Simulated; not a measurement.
# Bands of HfSi₂N₄ monolayer along high-symmetry lines in an electric field

HfSi₂N₄ monolayer, with a = 3.020 Å in the plane. Calculated with the PBE functional (a plane-wave cutoff of 420 eV and 18 × 18 × 1 k-points). The field stands at right angles to the layer. Each panel has its zero at its own valence-band top.

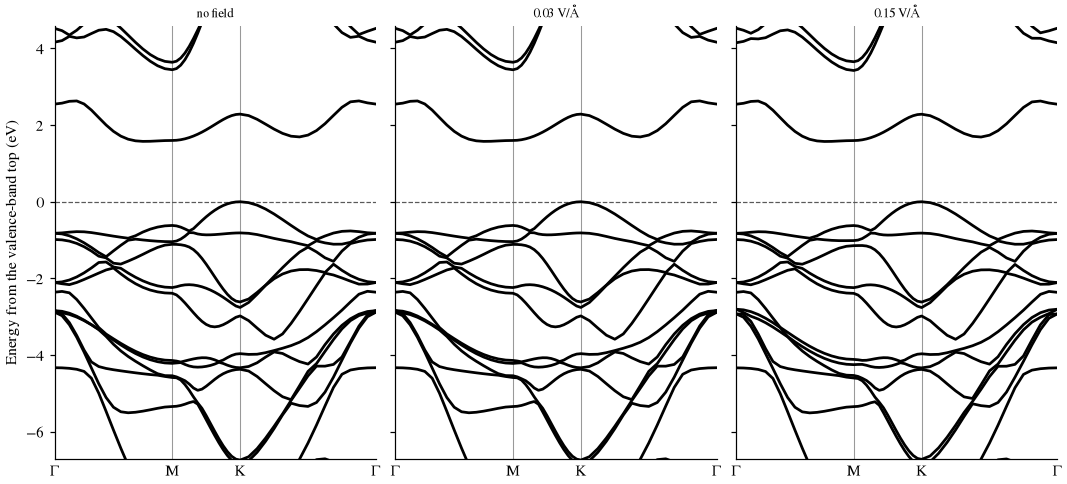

```
   field  gap on the path (eV)  smallest vertical gap (eV)  valence top                               conduction bottom
no field                  1.57                        2.21            K  between M and Γ (about 25 % of the way from M)
0.03 V/Å                  1.57                        2.21            K  between M and Γ (about 25 % of the way from M)
0.15 V/Å                  1.57                        2.21            K  between M and Γ (about 25 % of the way from M)
```

The gap on this path changes by less than 0.01 eV. PBE as a rule gives too small a gap, so the measured one is probably larger. Spin–orbit coupling is left out.

Run times and hardware (PBE-D3(BJ), HfSi2N4, 7 atoms, k-mesh 18×18×1, cutoff 420 eV), all on 2 threads of Arm Neoverse N1, shared host:

| run | runs | wall time |
| --- | --- | --- |
| SCF, bands and DOS | 1 | 93 s |
| SCF and bands | 2 | 60 to 62 s each |
